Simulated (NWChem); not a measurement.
# C$_{2}$H$_{8}$BrGa: single-point calculation

- system: C$_{2}$H$_{8}$BrGa
- method: TPSS/3-21G, RKS (NWChem 7.3.0)

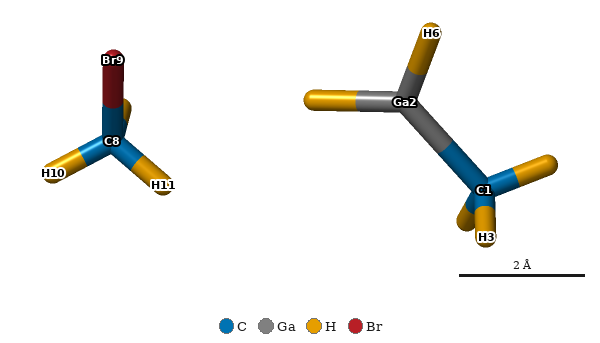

*The structure as given in the input (stick view, seen at a tilt; atoms are numbered from 1 in the order of the input). Sticks mark near contacts.*

Bond lengths as drawn: Br–C 1.93 Å, C–Ga 1.97 Å, C–H 1.09 to 1.10 Å and Ga–H 1.57 Å.

## Key numbers

| quantity | value |
| --- | --- |
| outcome | converged |
| total energy | −4557.590811 hartree |
| hardware | 1 thread of AMD EPYC (Zen 4), 16 GiB of memory available, shared host |
| wall time | 9.3 s |
| peak memory | 0.12 GiB |

## The input
```
start c2h8brga
title "C2H8BrGa"
memory stack 880 mb heap 220 mb global 1100 mb

geometry units angstroms noautosym nocenter noautoz
   C    -0.632400   -0.455990   -0.459400
   Ga    0.757000    0.507010    0.544700
   H    -1.177800    0.260310   -1.083600
   H    -0.216500   -1.220990   -1.115900
   H    -1.362100   -0.913690    0.211700
   H     0.374300    1.328310    1.832400
   H     2.257500    0.495010    0.070100
   C     5.108700    1.118430   -1.601110
   Br    5.004880    2.449990   -0.204400
   H     5.781260    1.489850   -2.368820
   H     4.108890    0.971710   -1.999170
   H     5.489870    0.201250   -1.162070
end

basis "ao basis" spherical bse
   * library 3-21G
end

dft
   xc xtpss03 ctpss03
   grid fine
   convergence energy 1e-08
   iterations 100
   mulliken
   print low
end

task dft energy
```

Command:
```bash
nwchem c2h8brga.nw > c2h8brga.out
```

## The program's output
```
Northwest Computational Chemistry Package (NWChem) 7.3.0
             --------------------------------------------------------

           Job information
           ---------------

    nwchem branch   = 7.3.0
    use scalapack   = T
    input           = c2h8brga.nw
    prefix          = c2h8brga.
    data base       = ./c2h8brga.db
    status          = startup
    nproc           =        1

           Memory information
           ------------------

    heap     =     28835840 doubles =      220.0 Mbytes
    stack    =    115343357 doubles =      880.0 Mbytes
    global   =    144179200 doubles =     1100.0 Mbytes (distinct from heap & stack)
    total    =    288358397 doubles =     2200.0 Mbytes
    verify   = yes
    hardfail = no

           Directory information
           ---------------------

  0 permanent = .
  0 scratch   = .

                                NWChem Input Module
                                -------------------

                                     C2H8BrGa
                                     --------

 Scaling coordinates for geometry "geometry" by  1.889725989
 (inverse scale =  0.529177249)

                             Geometry "geometry" -> ""
                             -------------------------

 Output coordinates in angstroms (scale by  1.889725989 to convert to a.u.)

  No.       Tag          Charge          X              Y              Z
 ---- ---------------- ---------- -------------- -------------- --------------
    1 C                    6.0000    -0.63240000    -0.45599000    -0.45940000
    2 Ga                  31.0000     0.75700000     0.50701000     0.54470000
    3 H                    1.0000    -1.17780000     0.26031000    -1.08360000
    4 H                    1.0000    -0.21650000    -1.22099000    -1.11590000
    5 H                    1.0000    -1.36210000    -0.91369000     0.21170000
    6 H                    1.0000     0.37430000     1.32831000     1.83240000
    7 H                    1.0000     2.25750000     0.49501000     0.07010000
    8 C                    6.0000     5.10870000     1.11843000    -1.60111000
    9 Br                  35.0000     5.00488000     2.44999000    -0.20440000
   10 H                    1.0000     5.78126000     1.48985000    -2.36882000
   11 H                    1.0000     4.10889000     0.97171000    -1.99917000
   12 H                    1.0000     5.48987000     0.20125000    -1.16207000

      Atomic Mass
      -----------

      C                 12.000000
      Ga                68.925700
      H                  1.007825
      Br                79.916500

 Effective nuclear repulsion energy (a.u.)     387.6850438588

            Nuclear Dipole moment (a.u.)
            ----------------------------
        X                 Y               Z
 ---------------- ---------------- ----------------
   454.9534592711   204.1912425454   -15.5840411045

            XYZ format geometry
            -------------------
    12
 geometry
 C                    -0.63240000    -0.45599000    -0.45940000
 Ga                    0.75700000     0.50701000     0.54470000
 H                    -1.17780000     0.26031000    -1.08360000
 H                    -0.21650000    -1.22099000    -1.11590000
 H                    -1.36210000    -0.91369000     0.21170000
 H                     0.37430000     1.32831000     1.83240000
 H                     2.25750000     0.49501000     0.07010000
 C                     5.10870000     1.11843000    -1.60111000
 Br                    5.00488000     2.44999000    -0.20440000
 H                     5.78126000     1.48985000    -2.36882000
 H                     4.10889000     0.97171000    -1.99917000
 H                     5.48987000     0.20125000    -1.16207000

 ==============================================================================
                                internuclear distances
 ------------------------------------------------------------------------------
       center one      |      center two      | atomic units |  angstroms
 ------------------------------------------------------------------------------
    2 Ga               |   1 C                |     3.71562  |     1.96622
    3 H                |   1 C                |     2.07024  |     1.09552
    4 H                |   1 C                |     2.06075  |     1.09050
    5 H                |   1 C                |     2.06346  |     1.09194
    6 H                |   2 Ga               |     2.97544  |     1.57454
    7 H                |   2 Ga               |     2.97408  |     1.57381
    9 Br               |   8 C                |     3.65193  |     1.93252
   10 H                |   8 C                |     2.05248  |     1.08613
   11 H                |   8 C                |     2.05242  |     1.08609
   12 H                |   8 C                |     2.05213  |     1.08594
 ------------------------------------------------------------------------------
                         number of included internuclear distances:         10
 ==============================================================================

 ==============================================================================
                                 internuclear angles
 ------------------------------------------------------------------------------
        center 1       |       center 2       |       center 3       |  degrees
 ------------------------------------------------------------------------------
    2 Ga               |   1 C                |   3 H                |   108.82
    2 Ga               |   1 C                |   4 H                |   112.43
    2 Ga               |   1 C                |   5 H                |   111.32
    3 H                |   1 C                |   4 H                |   107.79
    3 H                |   1 C                |   5 H                |   106.95
    4 H                |   1 C                |   5 H                |   109.32
    1 C                |   2 Ga               |   6 H                |   120.09
    1 C                |   2 Ga               |   7 H                |   121.06
    6 H                |   2 Ga               |   7 H                |   118.84
    9 Br               |   8 C                |  10 H                |   107.97
    9 Br               |   8 C                |  11 H                |   107.97
    9 Br               |   8 C                |  12 H                |   107.98
   10 H                |   8 C                |  11 H                |   110.93
   10 H                |   8 C                |  12 H                |   110.93
   11 H                |   8 C                |  12 H                |   110.93
 ------------------------------------------------------------------------------
                            number of included internuclear angles:         15
 ==============================================================================

 Summary of "ao basis" -> "" (spherical)
 ------------------------------------------------------------------------------
       Tag                 Description            Shells   Functions and Types
 ---------------- ------------------------------  ------  ---------------------
 *                           3-21G                    on all atoms

                                 NWChem DFT Module
                                 -----------------

                                     C2H8BrGa

                      Basis "ao basis" -> "ao basis" (spherical)
                      -----
  [basis functions not shown]

 Summary of "ao basis" -> "ao basis" (spherical)
 ------------------------------------------------------------------------------
       Tag                 Description            Shells   Functions and Types
 ---------------- ------------------------------  ------  ---------------------
 C                           3-21G                   5        9   3s2p
 Ga                          3-21G                  10       22   5s4p1d
 H                           3-21G                   2        2   2s
 Br                          3-21G                  10       22   5s4p1d

  Caching 1-el integrals
   Time after variat. SCF:      0.2

     ---------------------------------------------
      Total Density - Mulliken Population Analysis
     ---------------------------------------------

    Atom       Charge   Shell Charges
 -----------   ------   -------------------------------------------------------
    1 C    6     7.29   1.99  0.40  1.66  1.20  2.03
    2 Ga  31    30.13   2.00  2.00  6.00  2.00  5.95  0.80  0.80  0.35  0.28  9.95
    3 H    1     0.72   0.41  0.31
    4 H    1     0.72   0.41  0.31
    5 H    1     0.72   0.41  0.31
    6 H    1     1.22   0.40  0.81
    7 H    1     1.22   0.40  0.81
    8 C    6     6.63   1.99  0.38  1.42  1.17  1.66
    9 Br  35    35.13   2.00  2.00  5.99  2.00  5.97  0.78  2.34  1.15  2.90 10.00
   10 H    1     0.75   0.42  0.32
   11 H    1     0.74   0.42  0.32
   12 H    1     0.75   0.42  0.32
   Time prior to 1st pass:      0.2

           Memory utilization after 1st SCF pass:
           Heap Space remaining (MW):        0.00                 468
          Stack Space remaining (MW):      115.34           115342604

   convergence    iter        energy       DeltaE   RMS-Dens  Diis-err    time
 ---------------- ----- ----------------- --------- --------- ---------  ------
 d= 0,ls=0.0,diis     1  -4557.5317100512 -4.95D+03  1.50D-02  4.60D-01     1.5
 d= 0,ls=0.0,diis     2  -4557.5395842086 -7.87D-03  9.03D-03  3.53D-01     2.4
 d= 0,ls=0.0,diis     3  -4557.5806946920 -4.11D-02  2.68D-03  6.96D-02     3.4
 d= 0,ls=0.0,diis     4  -4557.5907519582 -1.01D-02  2.90D-04  4.28D-04     4.4
 d= 0,ls=0.0,diis     5  -4557.5907879373 -3.60D-05  1.39D-04  1.58D-04     5.5
  Resetting Diis
 d= 0,ls=0.0,diis     6  -4557.5908101803 -2.22D-05  2.20D-05  2.17D-06     6.5
 d= 0,ls=0.0,diis     7  -4557.5908105488 -3.68D-07  8.29D-06  5.06D-08     7.6
 d= 0,ls=0.0,diis     8  -4557.5908105462  2.54D-09  4.13D-06  7.27D-08     8.6

         Total DFT energy =    -4557.590810546249
      One electron energy =    -7125.485441708416
           Coulomb energy =     2360.251645528645
    Exchange-Corr. energy =     -180.042058225266
 Nuclear repulsion energy =      387.685043858788

 Numeric. integr. density =       86.000002501807

     Total iterative time =      8.4s

     ---------------------------------------------
      Total Density - Mulliken Population Analysis
     ---------------------------------------------

    Atom       Charge   Shell Charges
 -----------   ------   -------------------------------------------------------
    1 C    6     6.95   1.99  0.36  1.63  1.18  1.79
    2 Ga  31    30.40   2.00  2.00  6.00  1.99  5.95  0.89  1.14  0.27  0.27  9.89
    3 H    1     0.78   0.47  0.32
    4 H    1     0.79   0.47  0.31
    5 H    1     0.78   0.47  0.31
    6 H    1     1.15   0.41  0.74
    7 H    1     1.15   0.41  0.74
    8 C    6     6.83   1.99  0.37  1.62  1.22  1.64
    9 Br  35    34.94   2.00  2.00  5.99  2.00  5.95  0.83  2.37  1.13  2.67  9.99
   10 H    1     0.74   0.48  0.27
   11 H    1     0.73   0.48  0.26
   12 H    1     0.74   0.48  0.26

     -------------------------------------------
      Total Density - Lowdin Population Analysis
     -------------------------------------------

    Atom       Charge   Shell Charges
 -----------   ------   -------------------------------------------------------
    1 C    6     6.54   1.98  0.43  1.54  0.63  1.97
    2 Ga  31    30.61   2.00  2.00  5.99  1.98  5.87  0.71  1.20  0.41  0.55  9.90
    3 H    1     0.88   0.46  0.42
    4 H    1     0.89   0.46  0.43
    5 H    1     0.88   0.46  0.42
    6 H    1     1.10   0.43  0.67
    7 H    1     1.11   0.43  0.68
    8 C    6     6.38   1.98  0.44  1.52  0.64  1.79
    9 Br  35    34.96   2.00  1.99  5.98  2.00  5.80  0.90  2.46  0.98  2.85 10.00
   10 H    1     0.89   0.47  0.42
   11 H    1     0.88   0.47  0.41
   12 H    1     0.88   0.47  0.41

 Task  times  cpu:        8.6s     wall:        8.6s
 Total times  cpu:        8.6s     wall:        8.6s
```

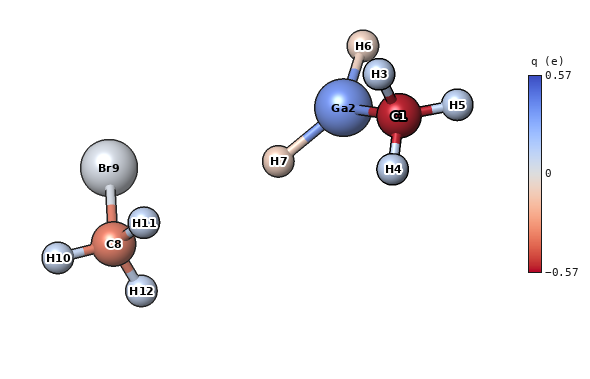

*Löwdin charges, as the colour of each atom (ball-and-stick view, seen at a tilt; atoms are numbered from 1 in the order of the input).*

By element: C −0.54 to −0.38, Ga +0.39, H −0.11 to +0.12 and Br +0.04 e.
